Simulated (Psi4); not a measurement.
SnF4: energy and gradient calculation

- system: SnF4, multiplicity 3, SMILES [F][Sn]([F])([F])[F]
- method: SVWN5/def2-SVP, UKS (Psi4 1.11)

The run did not end well. The geometry is that of the parent species in another charge or spin state. The geometry comes from this level: PBE0-D4/def2-TZVP.

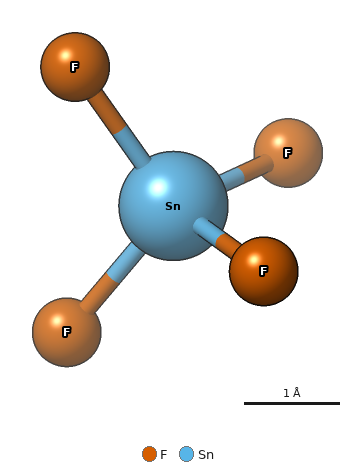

Fig. 1: The structure as given in the input (ball-and-stick view, seen at a tilt). Sticks mark near contacts. Bond lengths as drawn: F–Sn 1.88 Å.

**Input file (f4sn.inp)**
```
memory 2200 mb

molecule {
  0 3
  F
  Sn 1 1.876341
  F 2 1.876294 1 109.4565
  F 2 1.876316 3 109.4814 1 120.00498
  F 2 1.876359 3 109.48346 1 -120.00533
  symmetry c1
}

set basis def2-SVP
set reference uks
set puream true
set e_convergence 1e-09
set d_convergence 1e-06
set scf_type pk
set dft_radial_points 99
set dft_spherical_points 590
set maxiter 150
set damping_percentage 30
set guess sap

gradient('scf', dft_functional={"name": "SVWN5", "x_functionals": {"LDA_X": {}}, "c_functionals": {"LDA_C_VWN": {}}})
```

Machine: 1 thread of Intel Xeon @ 2.50GHz (Skylake/Cascade Lake), 160 GiB of memory available, shared host.

Command:
```bash
psi4 f4sn.inp f4sn.out -n 1
```

**The program's output**
```
Psi4 1.11 release

gradient() will perform analytic gradient computation.

   => Loading Basis Set <=

    Name: DEF2-SVP
    Role: ORBITAL
    Keyword: BASIS

    !!!  WARNING: ECP capability is in beta. Please check occupations closely.  !!!

         ---------------------------------------------------------
                                   SCF
                              UKS Reference
                        1 Threads,   2098 MiB Core
         ---------------------------------------------------------

  ==> Geometry <==

    Molecular point group: c1
    Full point group: C1

    Geometry (in Angstrom), charge = 0, multiplicity = 3:

       Center              X                  Y                   Z               Mass
    ------------   -----------------  -----------------  -----------------  -----------------
         F           -0.000000990890    -0.000025469966    -1.876330903984    18.998403162730
         SN          -0.000000990890    -0.000025469966     0.000010096016   119.902201630000
         F           -0.000000990890    -1.769173047478     0.624986914323    18.998403162730
         F           -1.531833455071     0.884639825958     0.625644452270    18.998403162730
         F            1.531841690533     0.884719436841     0.625635819695    18.998403162730

  Running in c1 symmetry.

  Rotational constants: A =      0.09453  B =      0.09450  C =      0.09450 [cm^-1]
  Rotational constants: A =   2834.04403  B =   2833.17452  C =   2833.10281 [MHz]
  Nuclear repulsion =  307.301561995961947

  Charge       = 0
  Multiplicity = 3
  Electrons    = 58
  Nalpha       = 30
  Nbeta        = 28

  ==> Algorithm <==

  SCF Algorithm Type is PK.
  DIIS enabled.
  MOM disabled.
  Fractional occupation disabled.
  Guess Type is SAP.
  Energy threshold   = 1.00e-09
  Density threshold  = 1.00e-06
  Integral threshold = 1.00e-12

  ==> Primary Basis <==

  Basis Set: DEF2-SVP
    Blend: DEF2-SVP
    Number of shells: 34
    Number of basis functions: 82
    Number of Cartesian functions: 88
    Spherical Harmonics?: true
    Max angular momentum: 2

  Core potential: DEF2-SVP
    Number of shells: 4
    Number of ECP primitives: 18
    Number of ECP core electrons: 28
    Max angular momentum: 3

  ==> DFT Potential <==

   => LibXC <=

    Version 7.1.2

   => Composite Functional: SVWN5 <=

    Slater exchange
    Vosko, Wilk & Nusair (VWN5)

    Deriv               =              1
    GGA                 =          FALSE
    Meta                =          FALSE

    Exchange Hybrid     =          FALSE
    MP2 Hybrid          =          FALSE

   => Exchange Functionals <=

    1.0000         XC_LDA_X

   => Correlation Functionals <=

    1.0000     XC_LDA_C_VWN

   => LibXC Density Thresholds  <==

    XC_LDA_C_VWN:  1.00E-15
    XC_LDA_X:  1.00E-15

   => Molecular Quadrature <=

    Radial Scheme          =       TREUTLER
    Pruning Scheme         =           NONE
    Nuclear Scheme         =       TREUTLER

    Blocking Scheme        =         OCTREE
    BS radius alpha        =              1
    Pruning alpha          =              1
    Radial Points          =             99
    Spherical Points       =            590
    Total Points           =         280510
    Total Blocks           =           2117
    Max Points             =            256
    Max Functions          =             79
    Weights Tolerance      =       1.00E-15

  ==> Integral Setup <==

  Using in-core PK algorithm.
   Calculation information:
      Number of atoms:                   5
      Number of AO shells:              34
      Number of primitives:             71
      Number of atomic orbitals:        88
      Number of basis functions:        82

      Integral cutoff                 1.00e-12
      Number of threads:                 1

  Performing in-core PK
  Using 11583812 doubles for integral storage.
  We computed 147242 shell quartets total.
  Whereas there are 177310 unique shell quartets.

  ==> DiskJK: Disk-Based J/K Matrices <==

    J tasked:                  Yes
    K tasked:                   No
    wK tasked:                  No
    Memory [MiB]:             1461
    Schwarz Cutoff:          1E-12

  Cached 100.0% of DFT collocation blocks in 0.109 [GiB].

  Minimum eigenvalue in the overlap matrix is 4.3652461431E-02.
  Reciprocal condition number of the overlap matrix is 1.3228915049E-02.
    Using symmetric orthogonalization.

  ==> Pre-Iterations <==

  ==> SAP guess <==

   => Molecular Quadrature <=

    Radial Scheme          =       TREUTLER
    Pruning Scheme         =           NONE
    Nuclear Scheme         =       TREUTLER

    Blocking Scheme        =         OCTREE
    BS radius alpha        =              1
    Pruning alpha          =              1
    Radial Points          =             99
    Spherical Points       =            590
    Total Points           =         280510
    Total Blocks           =           2117
    Max Points             =            256
    Max Functions          =             79
    Weights Tolerance      =       1.00E-15

   -------------------------------------------------------
    Irrep   Nso     Nmo     Nalpha   Nbeta   Ndocc  Nsocc
   -------------------------------------------------------
     A         82      82      30      28      28       2
   -------------------------------------------------------
    Total      82      82      30      28      28       2
   -------------------------------------------------------

  ==> Iterations <==

                        Total Energy        Delta E     RMS |[F,P]|

   @UKS iter   1:  -419.99087941466058   -4.19991e+02   2.53536e-01 ADIIS
   @UKS iter   2:  -607.55342794815613   -1.87563e+02   4.19925e-02 ADIIS/DIIS/DAMP=30%
   @UKS iter   3:  -602.10954906403890    5.44388e+00   3.80723e-02 ADIIS/DIIS/DAMP=30%
   @UKS iter   4:  -611.23670083213722   -9.12715e+00   7.88466e-03 ADIIS/DIIS/DAMP=30%
   @UKS iter   5:  -609.08708618399521    2.14961e+00   2.09581e-02 ADIIS/DIIS/DAMP=30%
   @UKS iter   6:  -609.87794107510217   -7.90855e-01   9.99181e-03 ADIIS/DIIS/DAMP=30%
   @UKS iter   7:  -610.28176354180630   -4.03822e-01   8.82607e-03 ADIIS/DIIS/DAMP=30%
   @UKS iter   8:  -610.19404370402958    8.77198e-02   9.15871e-03 ADIIS/DIIS/DAMP=30%
   @UKS iter   9:  -610.26825163851856   -7.42079e-02   6.59719e-03 ADIIS/DIIS/DAMP=30%
   @UKS iter  10:  -610.23541344744353    3.28382e-02   7.08381e-03 ADIIS/DIIS/DAMP=30%
[... 130 lines of further cycles ...]
   @UKS iter 141:  -610.33146042833960   -2.45564e-02   4.06230e-03 ADIIS/DIIS/DAMP=30%
   @UKS iter 142:  -610.36459302858327   -3.31326e-02   2.65250e-03 ADIIS/DIIS/DAMP=30%
   @UKS iter 143:  -610.31717862276264    4.74144e-02   4.52863e-03 ADIIS/DIIS/DAMP=30%
   @UKS iter 144:  -610.37214276164536   -5.49641e-02   2.37994e-03 ADIIS/DIIS/DAMP=30%
   @UKS iter 145:  -610.31927325683898    5.28695e-02   4.58526e-03 ADIIS/DIIS/DAMP=30%
   @UKS iter 146:  -610.33052655693280   -1.12533e-02   4.25546e-03 ADIIS/DIIS/DAMP=30%
   @UKS iter 147:  -610.33784468682381   -7.31813e-03   3.28365e-03 ADIIS/DIIS/DAMP=30%
   @UKS iter 148:  -610.34133965932301   -3.49497e-03   3.09362e-03 ADIIS/DIIS/DAMP=30%
   @UKS iter 149:  -610.30900910741013    3.23306e-02   4.45200e-03 ADIIS/DIIS/DAMP=30%
   @UKS iter 150:  -610.31364533927672   -4.63623e-03   4.06036e-03 ADIIS/DIIS/DAMP=30%

PsiException: Could not converge SCF iterations in 150 iterations.

  Failed to converge.

psi4.driver.p4util.exceptions.SCFConvergenceError: Could not converge SCF iterations in 150 iterations.

Printing out the relevant lines from the Psithon --> Python processed input file:
    core.set_global_option("DFT_RADIAL_POINTS", 99)
    core.set_global_option("DFT_SPHERICAL_POINTS", 590)
    core.set_global_option("MAXITER", 150)
    core.set_global_option("DAMPING_PERCENTAGE", 30)
    core.set_global_option("GUESS", "sap")
--> gradient('scf', dft_functional={"name": "SVWN5", "x_functionals": {"LDA_X": {}}, "c_functionals": {"LDA_C_VWN": {}}})

!-------------------------------------------------------!
!                                                       !
!  Could not converge SCF iterations in 150 iterations. !
!                                                       !
!-------------------------------------------------------!

    Psi4 run time: 0:01:28.81
```

**What the run reported**

- outcome: not converged
- wall time: 90 s
- peak memory: 0.43 GiB

**What went wrong**

The run did not converge: “Could not converge SCF iterations in 150 iterations.” Its last values are not results.
